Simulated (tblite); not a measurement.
# One shape, several levels: B3NH6 (SMILES BN(B)B)

Aim: a comparison of 3 runs (IPEA1-xTB, GFN2-xTB, GFN1-xTB) of B3NH6. 

The results are computed with tblite 0.8.0.

### 1 The system as given

The species is B3NH6 (10 atoms), meant as a singlet with charge 0. SMILES: `BN(B)B`. The B3–H7 distance was set to 2.573 Å, away from the relaxed value. At this shape the atoms don't form one bonded unit as the SMILES string has it.

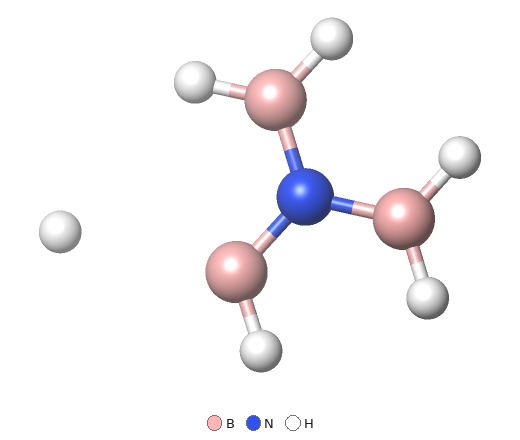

Viewed from a chosen angle; boron pink, nitrogen blue, hydrogen white.

### 2 Energy and gradient at IPEA1-xTB (run 1)

File calc.py:

```python
import json
import numpy as np
from ase import Atoms
from ase.units import Bohr
from tblite.ase import TBLite
from ase.units import Debye

atoms = Atoms(["B", "N", "B", "B", "H", "H", "H", "H", "H", "H"], positions=Bohr * np.array([
    [-3.775055, 1.458217, -3.518693],
    [-1.860233, 0.715630, -1.748662],
    [-1.274002, -1.908822, -1.408020],
    [-0.531907, 2.598553, -0.320653],
    [-4.839613, -0.082609, -4.693517],
    [-4.261395, 3.599106, -3.772785],
    [2.136203, -3.221303, 1.798849],
    [-2.348803, -3.434473, -2.591650],
    [1.016459, 1.982918, 1.133870],
    [-1.002562, 4.735833, -0.621440],
]))
start = atoms.get_positions()

atoms.calc = TBLite(
    method="IPEA1-xTB",
    multiplicity=1,
    accuracy=0.1,
    spin_polarization=1.0,
    verbosity=0,
)
print(f"Potential energy: {atoms.get_potential_energy():.6f} eV")
print(f"Dipole: {np.linalg.norm(atoms.get_dipole_moment()) / Debye:.4f} D")
for a, q in zip(atoms, atoms.get_charges()):
    print(f"{a.symbol}{a.index + 1} {q:+.4f}")
print("Forces (eV/angstrom):")
for a, F in zip(atoms, atoms.get_forces()):
    print(f"{a.symbol:<2} {F[0]:11.6f} {F[1]:11.6f} {F[2]:11.6f}")
json.dump(dict(energy=atoms.get_potential_energy(), forces=atoms.get_forces().tolist(), dipole=atoms.get_dipole_moment().tolist(), charges=atoms.get_charges().tolist(),
               symbols=atoms.get_chemical_symbols(), start=start.tolist(), final=atoms.positions.tolist()), open("results.json", "w"))
```

Run with:

```
python calc.py
```

What it wrote:

```text
Potential energy: -321.163556 eV
Dipole: 1.7234 D
B1 +0.0537
N2 -0.1526
B3 +0.0918
B4 +0.0412
H5 +0.0078
H6 +0.0096
H7 -0.0192
H8 -0.0013
H9 -0.0326
H10 +0.0016
Forces (eV/angstrom):
B    -0.715251    0.046251   -0.679559
N     0.658414   -1.083677    0.551657
B     1.613129   -0.400363    1.535273
B     0.781884    0.530286    0.791765
H    -0.279130   -0.435431   -0.308252
H    -0.065227    0.518525   -0.016063
H    -2.278550    0.921503   -2.138165
H     0.201890   -0.541517    0.147084
H     0.265190   -0.140644    0.247057
H    -0.182348    0.585067   -0.130797
```

Wall time 0.41 s (1 thread of Intel Xeon at 2.70GHz, shared host).

### 3 Energy and gradient at GFN2-xTB (run 2)

File run.py:

```python
import json
import numpy as np
from tblite.interface import Calculator

symbols = ["B", "N", "B", "B", "H", "H", "H", "H", "H", "H"]
numbers = np.array([5, 7, 5, 5, 1, 1, 1, 1, 1, 1])
positions = np.array([  # bohr
    [-3.775055, 1.458217, -3.518693],
    [-1.860233, 0.715630, -1.748662],
    [-1.274002, -1.908822, -1.408020],
    [-0.531907, 2.598553, -0.320653],
    [-4.839613, -0.082609, -4.693517],
    [-4.261395, 3.599106, -3.772785],
    [2.136203, -3.221303, 1.798849],
    [-2.348803, -3.434473, -2.591650],
    [1.016459, 1.982918, 1.133870],
    [-1.002562, 4.735833, -0.621440],
])

xtb = Calculator("GFN2-xTB", numbers, positions, charge=0, uhf=0)
xtb.set("accuracy", 0.1)
res = xtb.singlepoint()

print(f"E(total): {res.get('energy') * 2625.4996:.8f} kJ/mol")
eps = np.atleast_2d(res.get("orbital-energies")) * 27.211386
occ = np.atleast_2d(res.get("orbital-occupations"))
filled = occ.sum(axis=0) if eps.shape[0] == 1 else occ[0]
homo = np.nonzero(filled > 0.5)[0].max()
print(f"HOMO {eps[0, homo]:.4f} eV")
if homo + 1 < eps.shape[1]:
    print(f"LUMO {eps[0, homo + 1]:.4f} eV, gap {eps[0, homo + 1] - eps[0, homo]:.4f} eV")
mu = res.get("dipole") * 2.541746
print(f"dipole: {np.linalg.norm(mu):.4f} D, components " + " ".join(f"{c:.4f}" for c in mu))
q = res.get("charges")
g = res.get("gradient")
print("atom     charge      dE/dx        dE/dy        dE/dz   (Eh/bohr)")
for i, s in enumerate(symbols):
    print(f"{s:<2}{i + 1:<3} {q[i]:9.4f} {g[i, 0]:12.7f} {g[i, 1]:12.7f} {g[i, 2]:12.7f}")
print(f"gradient norm {np.linalg.norm(g):.6f} Eh/bohr")
out = {k: np.asarray(res.get(k)).tolist() for k in ("energy", "gradient", "charges", "dipole", "orbital-energies", "orbital-occupations")}
out.update(symbols=symbols, positions=(positions * 0.529177210903).tolist())
json.dump(out, open("results.json", "w"))
```

Run with:

```
python run.py
```

What it wrote:

```text
------------------------------------------------------------
  cycle        total energy    energy error   density error
------------------------------------------------------------
      1     -9.227599518117  -9.3332298E+00   4.3198058E-01
      2     -8.911188568637   3.1641095E-01   3.8173477E-01
      3     -9.276316081773  -3.6512751E-01   2.3515275E-01
      4     -9.545273938076  -2.6895786E-01   1.2302372E-01
      5     -9.575971276389  -3.0697338E-02   7.5163809E-02
      6     -9.599610381616  -2.3639105E-02   1.7784481E-02
      7     -9.596752315387   2.8580662E-03   2.7981907E-02
      8     -9.597768311555  -1.0159962E-03   2.4084063E-02
      9     -9.600637737695  -2.8694261E-03   2.0672450E-03
     10     -9.600615723811   2.2013883E-05   3.6866188E-03
     11     -9.600664079010  -4.8355199E-05   8.5663143E-04
     12     -9.600668948411  -4.8694009E-06   4.3544545E-04
     13     -9.600669415150  -4.6673924E-07   1.2447416E-04
     14     -9.600669442739  -2.7589083E-08   1.0016449E-04
     15     -9.600669493098  -5.0358762E-08   2.1606998E-05
     16     -9.600669494885  -1.7863488E-09   1.1491087E-06
------------------------------------------------------------

 total:                                   0.008 sec
E(total): -25206.55391855 kJ/mol
HOMO -9.6214 eV
LUMO -7.8828 eV, gap 1.7386 eV
dipole: 2.8763 D, components -1.8964 1.2882 -1.7370
atom     charge      dE/dx        dE/dy        dE/dz   (Eh/bohr)
B 1      0.2665    0.0024911    0.0015276    0.0024361
N 2     -0.2220   -0.0089988    0.0187356   -0.0071369
B 3      0.2869   -0.0119698   -0.0083829   -0.0123677
B 4      0.2651   -0.0049372   -0.0044459   -0.0050926
H 5     -0.0828    0.0000706   -0.0002489    0.0000236
H 6     -0.0730   -0.0008550    0.0009860   -0.0006466
H 7     -0.2427    0.0296184   -0.0110549    0.0278662
H 8     -0.0507   -0.0072543    0.0029088   -0.0068179
H 9     -0.0685    0.0012558   -0.0000688    0.0012171
H 10    -0.0787    0.0005792    0.0000434    0.0005185
gradient norm 0.053136 Eh/bohr
```

It took 0.33 s on 1 thread of Intel Xeon at 2.70GHz, shared host.

### 4 Energy and gradient at GFN1-xTB (run 3)

File script.py:

```python
# GFN1-xTB energy and gradient
import json
import numpy as np
from tblite.interface import Calculator
from tblite.interface import symbols_to_numbers

geometry = """
B     -1.997673     0.771655    -1.862012
N     -0.984393     0.378695    -0.925352
B     -0.674173    -1.010105    -0.745092
B     -0.281473     1.375095    -0.169682
H     -2.561013    -0.043715    -2.483702
H     -2.255033     1.904565    -1.996472
H      1.130430    -1.704640     0.951910
H     -1.242933    -1.817445    -1.371442
H      0.537887     1.049315     0.600018
H     -0.530533     2.506095    -0.328852
"""
lines = [l.split() for l in geometry.strip().splitlines()]
symbols = [l[0] for l in lines]
numbers = np.array(symbols_to_numbers(symbols))
positions = np.array([l[1:4] for l in lines], float) / 0.5291772

calc = Calculator("GFN1-xTB", numbers, positions, charge=0, uhf=0)
calc.set("verbosity", 0)
calc.set("accuracy", 0.1)
res = calc.singlepoint()

print(f"E(total): {res.get('energy') * 27.211386:.8f} eV")
eps = np.atleast_2d(res.get("orbital-energies")) * 27.211386
occ = np.atleast_2d(res.get("orbital-occupations"))
filled = occ.sum(axis=0) if eps.shape[0] == 1 else occ[0]
homo = np.nonzero(filled > 0.5)[0].max()
print("  MO   occupation   energy/eV")
for i in range(max(0, homo - 4), min(eps.shape[1], homo + 5)):
    print(f"{i + 1:4d} {filled[i]:10.4f} {eps[0, i]:12.4f}")
mu = res.get("dipole") * 2.541746
print(f"dipole: {np.linalg.norm(mu):.4f} D, components " + " ".join(f"{c:.4f}" for c in mu))
q = res.get("charges")
g = res.get("gradient")
print("atom     charge      dE/dx        dE/dy        dE/dz   (Eh/bohr)")
for i, s in enumerate(symbols):
    print(f"{s:<2}{i + 1:<3} {q[i]:9.4f} {g[i, 0]:12.7f} {g[i, 1]:12.7f} {g[i, 2]:12.7f}")
print(f"gradient norm {np.linalg.norm(g):.6f} Eh/bohr")
out = {k: np.asarray(res.get(k)).tolist() for k in ("energy", "gradient", "charges", "dipole", "orbital-energies", "orbital-occupations")}
out.update(symbols=symbols, positions=(positions * 0.529177210903).tolist())
json.dump(out, open("results.json", "w"))
```

Run with:

```
python script.py
```

What it wrote:

```text
E(total): -284.02455707 eV
  MO   occupation   energy/eV
   6     2.0000     -13.4365
   7     2.0000     -13.3937
   8     2.0000     -12.5241
   9     2.0000     -12.3052
  10     2.0000     -10.1538
  11     0.0000      -8.4527
  12     0.0000      -7.8425
  13     0.0000      -7.7426
  14     0.0000      -5.3779
dipole: 2.2617 D, components -1.5355 0.8600 -1.4205
atom     charge      dE/dx        dE/dy        dE/dz   (Eh/bohr)
B 1      0.3096    0.0034369    0.0018920    0.0034527
N 2     -0.3412   -0.0075469    0.0084975   -0.0065850
B 3      0.2948   -0.0220876    0.0018098   -0.0213678
B 4      0.3058   -0.0046675   -0.0046514   -0.0049293
H 5     -0.0866    0.0032658    0.0050779    0.0035726
H 6     -0.0797    0.0003946   -0.0060645   -0.0001263
H 7     -0.1724    0.0295230   -0.0119172    0.0277066
H 8     -0.0573   -0.0009088    0.0090209   -0.0000858
H 9     -0.0846   -0.0036050    0.0032429   -0.0031921
H 10    -0.0884    0.0021956   -0.0069079    0.0015546
gradient norm 0.057040 Eh/bohr
```

Run time: 0.2 s. Hardware: 1 thread of Intel Xeon at 2.70GHz, shared host.

### 5 Overview of the runs

```csv
run,level,spin polarization,energy (Eh),dipole moment (D),largest force (eV/Å),wall time
1,IPEA1-xTB,1,-11.802543,1.72,3.258,0.41 s
2,GFN2-xTB,–,-9.600669,2.88,2.167,0.33 s
3,GFN1-xTB,–,-10.437710,2.26,2.170,0.2 s
```

### 6 Results

| quantity | value |
| --- | --- |
| run 3: total energy | -10.43771 Eh |
| run 3: dipole moment | 2.26 D |
| run 3: HOMO energy | -10.15 eV |
| run 3: LUMO energy | -8.45 eV |
| run 3: HOMO–LUMO gap | 1.70 eV |
| run 3: largest force on an atom | 2.170 eV/Å |

What this shows: The dipole moment runs from 1.72 D (IPEA1-xTB) to 2.88 D (GFN2-xTB). All runs together took 0.94 s, the longest 0.41 s.
